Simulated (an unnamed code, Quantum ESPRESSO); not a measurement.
# Ti2NCl2 MXene, 1 layer: response to a perpendicular field, part 3 of 7

How does Ti2NCl2 MXene, 1 layer respond to a gate-like field without added charge?

Quantum ESPRESSO 7.5; plane-wave DFT, vdW-DF-cx, GBRV ultrasoft pseudopotentials made under PBE; geometry and cross-check by the unnamed code with PAW datasets.

So far. Step 3 (Self-consistent run: no field): The run needed 20 iterations to bring the estimated error under 1e-09 Ry; the largest force on any atom, held or free, is 0.23 eV/Å. Step 4 (Electrostatic potential): The vacuum is flat to 0.1 meV/Å, so its level is well defined. Inside the slab the curve depends on the local part of the pseudopotentials; only the vacuum level has a meaning of its own.

### Step 5. Band structure: no field

The density is frozen and the levels are solved along a path.

f0.bands.in reads:

```
&control
  prefix = 'f0.bands'
  outdir = './out'
  pseudo_dir = './pseudo'
  calculation = 'bands'
  tefield = .true.
  dipfield = .true.
/
&system
  ibrav = 0
  nat = 5
  ntyp = 3
  ecutwfc = 40
  ecutrho = 200
  input_dft = 'vdw-df-cx'
  occupations = 'smearing'
  smearing = 'fd'
  degauss = 0.004
  edir = 3
  emaxpos = 0.97
  eopreg = 0.04
  eamp = 0.0
  nbnd = 27
/
&electrons
  conv_thr = 1e-07
  mixing_beta = 0.4
  electron_maxstep = 120
  mixing_mode = 'local-TF'
/
ATOMIC_SPECIES
  Cl  35.4500  cl_pbe_v1.4.uspp.F.UPF
  Ti  47.8670  ti_pbe_v1.4.uspp.F.UPF
  N   14.0070  n_pbe_v1.2.uspp.F.UPF
CELL_PARAMETERS angstrom
  3.23399195550872 0.00000000000000 0.00000000000000
  -1.61699597775436 2.80071918910506 0.00000000000000
  0.00000000000000 0.00000000000000 22.85066623300000
ATOMIC_POSITIONS crystal
  Cl  0.333333333333 0.666666666667 0.381890484017
  Ti  0.666666666667 0.333333333333 0.455505861667
  N   0.000000000000 0.000000000000 0.500000001297
  Ti  0.333333333333 0.666666666667 0.544494138624
  Cl  0.666666666667 0.333333333333 0.618109514396
K_POINTS crystal_b
4
  0.0000000000 0.0000000000 0.0000000000 14
  0.5000000000 0.0000000000 0.0000000000 14
  0.3333333333 0.3333333333 0.0000000000 14
  0.0000000000 0.0000000000 0.0000000000 1
```

Started as:

```console
cp -r out/f0.save out/f0.bands.save
cp out/f0.xml out/f0.bands.xml
OMP_NUM_THREADS=1 mpirun -n 4 pw.x -nk 4 -in f0.bands.in > f0.bands.out
```

Log:

```text
[banner, memory and clock lines left out]
Program PWSCF v.7.5 starts

          URL

     Presently no symmetry can be used with electric field

     IMPORTANT: XC functional enforced from input :
     Exchange-correlation= VDW-DF-CX
                           (   1   4  27   0   1   0   0)
     Any further DFT definition will be discarded
     Please, verify this is what you really want

     Atomic positions and unit cell read from directory:
     ./out/f0.bands.save/

     G-vector sticks info

     bravais-lattice index     =            0
     lattice parameter (alat)  =       6.1114  a.u.
     unit-cell volume          =    1396.7027 (a.u.)^3
     number of atoms/cell      =            5
     number of atomic types    =            3
     number of electrons       =        43.00
     number of Kohn-Sham states=           27
     kinetic-energy cutoff     =      40.0000  Ry
     charge density cutoff     =     200.0000  Ry
     Exchange-correlation= VDW-DF-CX
                           (   1   4  27   0   1   0   0)

     celldm(1)=   6.111359  celldm(2)=   0.000000  celldm(3)=   0.000000
     celldm(4)=   0.000000  celldm(5)=   0.000000  celldm(6)=   0.000000

     crystal axes: (cart. coord. in units of alat)
               a(1) = (   1.000000   0.000000   0.000000 )
               a(2) = (  -0.500000   0.866025   0.000000 )
               a(3) = (   0.000000   0.000000   7.065777 )

     reciprocal axes: (cart. coord. in units 2 pi/alat)
               b(1) = (  1.000000  0.577350 -0.000000 )
               b(2) = (  0.000000  1.154701  0.000000 )
               b(3) = (  0.000000 -0.000000  0.141527 )

     PseudoPot. # 1 for Cl read from file:
     ./pseudo/cl_pbe_v1.4.uspp.F.UPF
     Pseudo is Ultrasoft + core correction, Zval =  7.0
     Generated by new atomic code, or converted to UPF format
     Using radial grid of  909 points,  6 beta functions with:
                l(1) =   0
                l(2) =   0
                l(3) =   1
                l(4) =   1
                l(5) =   2
                l(6) =   2
     Q(r) pseudized with  8 coefficients,  rinner =    1.300   1.300   1.300
                                                       1.300   1.300

     PseudoPot. # 2 for Ti read from file:
     ./pseudo/ti_pbe_v1.4.uspp.F.UPF
     Pseudo is Ultrasoft + core correction, Zval = 12.0
     Generated by new atomic code, or converted to UPF format
     Using radial grid of  851 points,  6 beta functions with:
                l(1) =   0
                l(2) =   0
                l(3) =   1
                l(4) =   1
                l(5) =   2
                l(6) =   2
     Q(r) pseudized with  6 coefficients,  rinner =    1.000   1.000   1.000
                                                       1.000   1.000

     PseudoPot. # 3 for N  read from file:
     ./pseudo/n_pbe_v1.2.uspp.F.UPF
     Pseudo is Ultrasoft + core correction, Zval =  5.0
     Generated by new atomic code, or converted to UPF format
     Using radial grid of  729 points,  4 beta functions with:
                l(1) =   0
                l(2) =   0
                l(3) =   1
                l(4) =   1
     Q(r) pseudized with  8 coefficients,  rinner =    0.900   0.900   0.900

     atomic species   valence    mass     pseudopotential
     Cl                7.00    35.45000     Cl( 1.00)
     Ti               12.00    47.86700     Ti( 1.00)
     N                 5.00    14.00700     N ( 1.00)

     No symmetry found

   Cartesian axes

     site n.     atom                  positions (alat units)
         1        Cl     tau(   1) = (  -0.0000000   0.5773503   2.6983530  )
         2        Ti     tau(   2) = (   0.5000000   0.2886751   3.2185029  )
         3        N      tau(   3) = (   0.0000000   0.0000000   3.5328885  )
         4        Ti     tau(   4) = (  -0.0000000   0.5773503   3.8472742  )
         5        Cl     tau(   5) = (   0.5000000   0.2886751   4.3674240  )

     number of k points=    43  Fermi-Dirac smearing, width (Ry)=  0.0040
                       cart. coord. in units 2pi/alat
        k(    1) = (   0.0000000   0.0000000   0.0000000), wk =   0.0465116
        k(    2) = (   0.0357143   0.0206197   0.0000000), wk =   0.0465116
        k(    3) = (   0.0714286   0.0412393   0.0000000), wk =   0.0465116
        k(    4) = (   0.1071429   0.0618590   0.0000000), wk =   0.0465116
        k(    5) = (   0.1428571   0.0824786   0.0000000), wk =   0.0465116
        k(    6) = (   0.1785714   0.1030983   0.0000000), wk =   0.0465116
        k(    7) = (   0.2142857   0.1237179   0.0000000), wk =   0.0465116
        k(    8) = (   0.2500000   0.1443376   0.0000000), wk =   0.0465116
        k(    9) = (   0.2857143   0.1649572   0.0000000), wk =   0.0465116
        k(   10) = (   0.3214286   0.1855769   0.0000000), wk =   0.0465116
        k(   11) = (   0.3571429   0.2061965   0.0000000), wk =   0.0465116
        k(   12) = (   0.3928571   0.2268162   0.0000000), wk =   0.0465116
        k(   13) = (   0.4285714   0.2474358   0.0000000), wk =   0.0465116
        k(   14) = (   0.4642857   0.2680555   0.0000000), wk =   0.0465116
        k(   15) = (   0.5000000   0.2886751   0.0000000), wk =   0.0465116
        k(   16) = (   0.4880952   0.3092948   0.0000000), wk =   0.0465116
        k(   17) = (   0.4761905   0.3299144   0.0000000), wk =   0.0465116
        k(   18) = (   0.4642857   0.3505341   0.0000000), wk =   0.0465116
        k(   19) = (   0.4523810   0.3711537   0.0000000), wk =   0.0465116
        k(   20) = (   0.4404762   0.3917734   0.0000000), wk =   0.0465116
        k(   21) = (   0.4285714   0.4123930   0.0000000), wk =   0.0465116
        k(   22) = (   0.4166667   0.4330127   0.0000000), wk =   0.0465116
        k(   23) = (   0.4047619   0.4536324   0.0000000), wk =   0.0465116
        k(   24) = (   0.3928571   0.4742520   0.0000000), wk =   0.0465116
        k(   25) = (   0.3809524   0.4948717   0.0000000), wk =   0.0465116
        k(   26) = (   0.3690476   0.5154913   0.0000000), wk =   0.0465116
        k(   27) = (   0.3571429   0.5361110   0.0000000), wk =   0.0465116
        k(   28) = (   0.3452381   0.5567306   0.0000000), wk =   0.0465116
        k(   29) = (   0.3333333   0.5773503   0.0000000), wk =   0.0465116
        k(   30) = (   0.3095238   0.5361110   0.0000000), wk =   0.0465116
        k(   31) = (   0.2857143   0.4948717   0.0000000), wk =   0.0465116
        k(   32) = (   0.2619048   0.4536324   0.0000000), wk =   0.0465116
        k(   33) = (   0.2380952   0.4123930   0.0000000), wk =   0.0465116
        k(   34) = (   0.2142857   0.3711537   0.0000000), wk =   0.0465116
[...]
3.0337   3.2971   3.5372

          k = 0.4405 0.3918 0.0000 (  5980 PWs)   bands (ev):

   -56.3146 -56.2805 -32.9325 -32.8901 -32.7151 -32.5502 -32.5044 -32.4806
   -15.2755 -15.2647 -13.9975  -6.1135  -5.5977  -4.8829  -4.1625  -3.9540
    -3.7487  -3.4607  -3.3362  -3.1595  -0.4288   1.9624   2.1619   2.8157
     3.0516   3.3557   3.5565

          k = 0.4286 0.4124 0.0000 (  5980 PWs)   bands (ev):

   -56.3131 -56.2813 -32.9266 -32.8871 -32.7293 -32.5493 -32.5013 -32.4857
   -15.2616 -15.2528 -13.9936  -6.0403  -5.5605  -4.8571  -4.1636  -3.9527
    -3.8348  -3.5365  -3.5086  -3.1813  -0.2775   1.8785   2.0731   2.8168
     3.0640   3.3565   3.6368

          k = 0.4167 0.4330 0.0000 (  5984 PWs)   bands (ev):

   -56.3114 -56.2824 -32.9199 -32.8839 -32.7446 -32.5485 -32.4987 -32.4907
   -15.2468 -15.2398 -13.9893  -5.9556  -5.5168  -4.8322  -4.1588  -3.9633
    -3.9355  -3.7385  -3.5596  -3.1932  -0.1167   1.7910   1.9768   2.8220
     3.0706   3.3273   3.7483

          k = 0.4048 0.4536 0.0000 (  5982 PWs)   bands (ev):

   -56.3094 -56.2836 -32.9123 -32.8806 -32.7606 -32.5481 -32.4967 -32.4953
   -15.2315 -15.2264 -13.9847  -5.8600  -5.4665  -4.8132  -4.1483  -4.0405
    -4.0203  -3.9025  -3.6113  -3.1983   0.0521   1.7017   1.8742   2.8316
     3.0722   3.2895   3.8671

          k = 0.3929 0.4743 0.0000 (  6002 PWs)   bands (ev):

   -56.3073 -56.2850 -32.9040 -32.8772 -32.7768 -32.5483 -32.4990 -32.4954
   -15.2167 -15.2132 -13.9800  -5.7546  -5.4099  -4.8080  -4.1992  -4.1357
    -4.1220  -3.9583  -3.6632  -3.1993   0.2279   1.6123   1.7657   2.8465
     3.0697   3.2500   3.9225

          k = 0.3810 0.4949 0.0000 (  6014 PWs)   bands (ev):

   -56.3051 -56.2866 -32.8950 -32.8739 -32.7930 -32.5492 -32.5013 -32.4947
   -15.2029 -15.2007 -13.9753  -5.6404  -5.3473  -4.8267  -4.3909  -4.2052
    -4.1004  -3.9905  -3.7154  -3.1978   0.4096   1.5241   1.6521   2.8678
     3.0639   3.2115   3.8983

          k = 0.3690 0.5155 0.0000 (  6002 PWs)   bands (ev):

   -56.3027 -56.2884 -32.8856 -32.8707 -32.8088 -32.5505 -32.5023 -32.4948
   -15.1911 -15.1899 -13.9710  -5.5184  -5.2792  -4.8757  -4.5797  -4.2384
    -4.0722  -4.0224  -3.7679  -3.1951   0.5965   1.4385   1.5339   2.8960
     3.0549   3.1752   3.8757

          k = 0.3571 0.5361 0.0000 (  5996 PWs)   bands (ev):

   -56.3002 -56.2904 -32.8760 -32.8679 -32.8238 -32.5520 -32.5021 -32.4956
   -15.1818 -15.1812 -13.9674  -5.3898  -5.2066  -4.9499  -4.7561  -4.2367
    -4.0780  -4.0188  -3.8208  -3.1923   0.7873   1.3568   1.4120   2.9308
     3.0423   3.1424   3.8577

          k = 0.3452 0.5567 0.0000 (  5996 PWs)   bands (ev):

   -56.2977 -56.2926 -32.8669 -32.8653 -32.8369 -32.5531 -32.5009 -32.4970
   -15.1758 -15.1756 -13.9649  -5.2566  -5.1329  -5.0361  -4.9141  -4.2099
    -4.1205  -3.9769  -3.8738  -3.1901   0.9801   1.2805   1.2874   2.9696
     3.0254   3.1156   3.8463

          k = 0.3333 0.5774 0.0000 (  6024 PWs)   bands (ev):

   -56.2953 -56.2949 -32.8630 -32.8630 -32.8438 -32.5536 -32.4989 -32.4989
   -15.1737 -15.1735 -13.9640  -5.1448  -5.0979  -5.0978  -5.0133  -4.1678
    -4.1677  -3.9268  -3.9267  -3.1893   1.1616   1.1616   1.2222   3.0034
     3.0034   3.1026   3.8424

          k = 0.3095 0.5361 0.0000 (  5996 PWs)   bands (ev):

   -56.3007 -56.2900 -32.8802 -32.8588 -32.8281 -32.5514 -32.5041 -32.4939
   -15.1831 -15.1829 -13.9685  -5.2962  -5.2790  -4.8897  -4.8308  -4.2498
    -4.0656  -4.0273  -3.8131  -3.1929   0.9121   1.0806   1.5622   2.9428
     3.0016   3.1645   3.8560

          k = 0.2857 0.4949 0.0000 (  5996 PWs)   bands (ev):

   -56.3072 -56.2851 -32.8984 -32.8542 -32.8059 -32.5447 -32.5101 -32.4884
   -15.2136 -15.2130 -13.9833  -5.4281  -5.3687  -4.8060  -4.5515  -4.2516
    -4.1450  -3.9352  -3.6902  -3.2013   0.6751   0.9848   1.9144   2.8633
     2.9704   3.2577   3.8824

          k = 0.2619 0.4536 0.0000 (  5988 PWs)   bands (ev):

   -56.3145 -56.2805 -32.9118 -32.8474 -32.7831 -32.5340 -32.5160 -32.4831
   -15.2674 -15.2657 -14.0094  -5.4667  -5.3837  -4.8292  -4.3048  -4.2580
    -4.1176  -3.8018  -3.5677  -3.2042   0.4625   0.9158   2.2007   2.7745
     2.9417   3.3140   3.8473

          k = 0.2381 0.4124 0.0000 (  5968 PWs)   bands (ev):

   -56.3224 -56.2765 -32.9209 -32.8367 -32.7601 -32.5210 -32.5207 -32.4785
   -15.3454 -15.3403 -14.0452  -5.4251  -5.3208  -4.8852  -4.4022  -4.1123
    -3.9016  -3.6351  -3.4546  -3.1860   0.2855   0.8705   2.3783   2.6868
     2.9025   3.3155   3.6945

          k = 0.2143 0.3712 0.0000 (  5982 PWs)   bands (ev):

   -56.3309 -56.2731 -32.9271 -32.8211 -32.7364 -32.5233 -32.5070 -32.4750
   -15.4463 -15.4334 -14.0874  -5.3550  -5.1894  -4.8703  -4.5580  -4.0172
    -3.6638  -3.4190  -3.3536  -3.1381   0.1548   0.8431   2.4238   2.6037
     2.8292   3.2801   3.5308

          k = 0.1905 0.3299 0.0000 (  5988 PWs)   bands (ev):

   -56.3396 -56.2703 -32.9320 -32.7999 -32.7117 -32.5233 -32.4935 -32.4724
   -15.5664 -15.5402 -14.1323  -5.3279  -5.0442  -4.6966  -4.6872  -3.9847
    -3.4673  -3.2356  -3.1749  -3.0654   0.0789   0.8263   2.3483   2.5382
     2.7124   3.2318   3.3852

          k = 0.1667 0.2887 0.0000 (  5942 PWs)   bands (ev):

   -56.3483 -56.2682 -32.9372 -32.7736 -32.6856 -32.5205 -32.4820 -32.4708
   -15.6996 -15.6543 -14.1768  -5.3267  -5.0988  -4.5829  -4.3810  -3.9816
    -3.3939  -3.0417  -2.9822  -2.9216   0.0610   0.8137   2.1881   2.5143
     2.5699   3.1742   3.2477

          k = 0.1429 0.2474 0.0000 (  5932 PWs)   bands (ev):

   -56.3567 -56.2666 -32.9433 -32.7429 -32.6589 -32.5148 -32.4750 -32.4684
   -15.8381 -15.7691 -14.2189  -5.3074  -5.2967  -4.3284  -3.9783  -3.9694
    -3.4098  -2.8880  -2.8223  -2.6770   0.0967   0.7994   2.0070   2.4295
     2.5218   3.1044   3.1113

          k = 0.1190 0.2062 0.0000 (  5934 PWs)   bands (ev):

   -56.3645 -56.2656 -32.9505 -32.7092 -32.6332 -32.5065 -32.4747 -32.4638
   -15.9730 -15.8781 -14.2571  -5.5098  -5.2514  -4.1833  -3.8157  -3.5670
    -3.4373  -2.7920  -2.6244  -2.4394   0.1722   0.7769   1.8492   2.3154
     2.5473   2.9816   3.0251

          k = 0.0952 0.1650 0.0000 (  5924 PWs)   bands (ev):

   -56.3714 -56.2650 -32.9581 -32.6741 -32.6107 -32.4958 -32.4775 -32.4608
   -16.0962 -15.9755 -14.2906  -5.7074  -5.1540  -4.1919  -3.6228  -3.5167
    -3.0214  -2.6910  -2.4632  -2.2135   0.2656   0.7357   1.7416   2.2481
     2.5770   2.8712   2.9433

          k = 0.0714 0.1237 0.0000 (  5935 PWs)   bands (ev):

   -56.3771 -56.2647 -32.9651 -32.6397 -32.5933 -32.4837 -32.4830 -32.4600
   -16.2001 -16.0564 -14.3183  -5.8743  -5.0169  -4.2314  -3.7800  -3.2346
    -2.5734  -2.5645  -2.3332  -2.0087   0.3526   0.6685   1.6909   2.2411
     2.5986   2.7939   2.8667

          k = 0.0476 0.0825 0.0000 (  5941 PWs)   bands (ev):

   -56.3813 -56.2645 -32.9709 -32.6082 -32.5815 -32.4913 -32.4724 -32.4604
   -16.2788 -16.1169 -14.3391  -6.0006  -4.8469  -4.2694  -3.9678  -3.0406
    -2.4300  -2.3119  -2.0928  -1.8418   0.4176   0.5829   1.6790   2.2898
     2.6058   2.7581   2.7992

          k = 0.0238 0.0412 0.0000 (  5943 PWs)   bands (ev):

   -56.3839 -56.2644 -32.9746 -32.5833 -32.5748 -32.5014 -32.4643 -32.4611
   -16.3278 -16.1544 -14.3521  -6.0790  -4.6584  -4.2954  -4.1680  -2.9437
    -2.2971  -2.2568  -1.8067  -1.7335   0.4578   0.5049   1.6802   2.3633
     2.6016   2.6843   2.7551

          k = 0.0000 0.0000 0.0000 (  5967 PWs)   bands (ev):

   -56.3848 -56.2644 -32.9759 -32.5726 -32.5726 -32.5069 -32.4613 -32.4613
   -16.3445 -16.1671 -14.3565  -6.1057  -4.5259  -4.3046  -4.3046  -2.9159
    -2.2421  -2.2421  -1.6965  -1.6965   0.4720   0.4720   1.6812   2.4065
     2.5980   2.5980   2.7590

     XML data file, pseudopotentials, collected wavefunctions

Note: The following floating-point exceptions are signalling: IEEE_UNDERFLOW_FLAG
Note: The following floating-point exceptions are signalling: IEEE_UNDERFLOW_FLAG
Note: The following floating-point exceptions are signalling: IEEE_UNDERFLOW_FLAG
Note: The following floating-point exceptions are signalling: IEEE_UNDERFLOW_FLAG
[key lines of the parts left out:]
Dipole field          0.0000 Ry au,
```

Band numbers count within the set of bands kept for display. The electronic bands at the labelled points (eV, zero at the Fermi level; # counts the bands kept):

```
point     #8     #9    #10    #11   #12   #13   #14   #15
    Γ  -2.92  -2.92  -0.75  -0.75  0.45  1.18  1.37  1.37
    M  -4.23  -3.96  -2.10   0.99  1.17  1.68  1.74  1.78
    K  -5.15  -4.42  -0.06  -0.06  0.00  1.78  1.78  1.88
    Γ  -2.92  -2.92  -0.75  -0.75  0.45  1.18  1.37  1.37
```

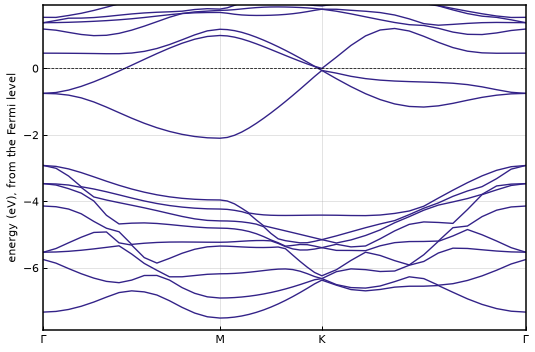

Electronic bands along the path.

### Step 6. Ground state: field 0.1 V/Å

eamp is the field in Hartree atomic units (1 a.u. = 51.42 V/Å). With dipfield on, it is the field in the vacuum beside an isolated sheet. The run starts from the density of the one before.

f1.in reads:

```
&control
  prefix = 'f1'
  outdir = './out'
  pseudo_dir = './pseudo'
  calculation = 'scf'
  tprnfor = .true.
  tefield = .true.
  dipfield = .true.
/
&system
  ibrav = 0
  nat = 5
  ntyp = 3
  ecutwfc = 40
  ecutrho = 200
  input_dft = 'vdw-df-cx'
  occupations = 'smearing'
  smearing = 'fd'
  degauss = 0.004
  edir = 3
  emaxpos = 0.97
  eopreg = 0.04
  eamp = 0.00194469
/
&electrons
  conv_thr = 1e-09
  mixing_beta = 0.4
  electron_maxstep = 120
  mixing_mode = 'plain'
  startingpot = 'file'
/
ATOMIC_SPECIES
  Cl  35.4500  cl_pbe_v1.4.uspp.F.UPF
  Ti  47.8670  ti_pbe_v1.4.uspp.F.UPF
  N   14.0070  n_pbe_v1.2.uspp.F.UPF
CELL_PARAMETERS angstrom
  3.23399195550872 0.00000000000000 0.00000000000000
  -1.61699597775436 2.80071918910506 0.00000000000000
  0.00000000000000 0.00000000000000 22.85066623300000
ATOMIC_POSITIONS crystal
  Cl  0.333333333333 0.666666666667 0.381890484017
  Ti  0.666666666667 0.333333333333 0.455505861667
  N   0.000000000000 0.000000000000 0.500000001297
  Ti  0.333333333333 0.666666666667 0.544494138624
  Cl  0.666666666667 0.333333333333 0.618109514396
K_POINTS automatic
  12 12 1 0 0 0
```

Started as:

```console
cp -r out/f0.save out/f1.save
OMP_NUM_THREADS=1 mpirun -n 4 pw.x -nk 4 -in f1.in > f1.out
```

Log:

```text
[banner, memory and clock lines left out]
Program PWSCF v.7.5 starts
[...]
number of electrons       =        43.00
     number of Kohn-Sham states=           26
     kinetic-energy cutoff     =      40.0000  Ry
     charge density cutoff     =     200.0000  Ry
[...]
number of k points=    74  Fermi-Dirac smearing, width (Ry)=  0.0040
[...]
Dense  grid:    66753 G-vectors     FFT dimensions: (  27,  27, 200)
[...]
The initial density is read from file :
[...]
negative rho (up, down):  3.499E-02 0.000E+00
[...]
Starting wfcs are   32 randomized atomic wfcs
[...]
negative rho (up, down):  3.503E-02 0.000E+00
[...]
estimated scf accuracy    <       0.02948358 Ry
[...]
negative rho (up, down):  3.505E-02 0.000E+00
[...]
estimated scf accuracy    <       1.42028103 Ry
[...]
negative rho (up, down):  3.504E-02 0.000E+00
[...]
estimated scf accuracy    <       0.00106207 Ry
[...]
negative rho (up, down):  3.503E-02 0.000E+00
[...]
estimated scf accuracy    <       0.00005220 Ry
[...]
negative rho (up, down):  3.502E-02 0.000E+00
[...]
estimated scf accuracy    <       0.00000302 Ry
[...]
negative rho (up, down):  3.500E-02 0.000E+00
[...]
estimated scf accuracy    <       0.00000146 Ry
[...]
negative rho (up, down):  3.500E-02 0.000E+00
[...]
estimated scf accuracy    <       0.00000035 Ry
[...]
negative rho (up, down):  3.500E-02 0.000E+00
[...]
estimated scf accuracy    <       0.00000006 Ry
[...]
negative rho (up, down):  3.499E-02 0.000E+00
[...]
estimated scf accuracy    <       0.00000005 Ry
[...]
negative rho (up, down):  3.499E-02 0.000E+00
[...]
estimated scf accuracy    <          6.7E-09 Ry
[...]
negative rho (up, down):  3.499E-02 0.000E+00
[...]
estimated scf accuracy    <          1.0E-09 Ry
[...]
negative rho (up, down):  3.499E-02 0.000E+00
[...]
Computed dipole along edir(3) :
        Dipole                0.0643 Ry au,          0.1634 Debye
        Dipole field          0.0006 Ry au,
        E field amplitude [Ha a.u.]:  1.9447E-03
        Potential amp.        0.1133 Ry
        Total length         41.4542 bohr
[...]
the Fermi energy is     1.2423 ev
!    total energy              =    -325.70446356 Ry
     estimated scf accuracy    <          4.8E-10 Ry
     smearing contrib. (-TS)   =      -0.00147870 Ry
     internal energy E=F+TS    =    -325.70298486 Ry
[...]
one-electron contribution =   -2851.66113377 Ry
     hartree contribution      =    1428.05431132 Ry
     xc contribution           =     -60.43872481 Ry
     ewald contribution        =    1158.34277529 Ry
     electric field correction =      -0.00021289 Ry
     convergence has been achieved in  12 iterations
     negative rho (up, down):  3.499E-02 0.000E+00
[...]
Total force =     0.013206     Total SCF correction =     0.000071
[...]
```

Read from the output:

| Item | Value |
| --- | --- |
| free energy | -4431.4350 eV |
| energy at zero smearing | -4431.4249 eV |
| Fermi energy | 1.242 eV |
| dipole along the normal | 0.03402 e·Å |

The dipole goes from 0.0000 to 0.0340 e Å, 0.3402 e Å per V/Å.

### Step 7. Electrostatic potential

f1.pot.in reads:

```
&inputpp
  prefix = 'f1'
  outdir = './out'
  filplot = 'f1.pot.dat'
  plot_num = 11
/
```

Started as:

```console
OMP_NUM_THREADS=1 mpirun -n 4 pp.x -in f1.pot.in > f1.pot.out
```

Numbers from this step:

* slope of the potential above: 0.1000 eV/Å
* upper vacuum line continued to the top atoms, over the Fermi level: 4.379 eV
* slope of the potential below: 0.09999 eV/Å
* lower vacuum line continued to the bottom atoms, over the Fermi level: 4.519 eV

The slope in the vacuum is 0.100 eV/Å for an applied 0.10 V/Å, as it should be.

[end of part 3 of 7]

[Logs are printed without paths, hosts, clocks, repeated set-up lines and the standing remarks that a program may print on its own settings, such as how far it seeks lower states.]

[Hosts, paths, dates, database ids (printed as entryN), source tags and the programs' standing remarks are cut or masked in the printed files.]

[Maps of the electrostatic potential energy from the unnamed code leave out the sawtooth potential of an applied field or a dipole correction, so their vacuum need not be flat; planar profiles and work functions include it.]
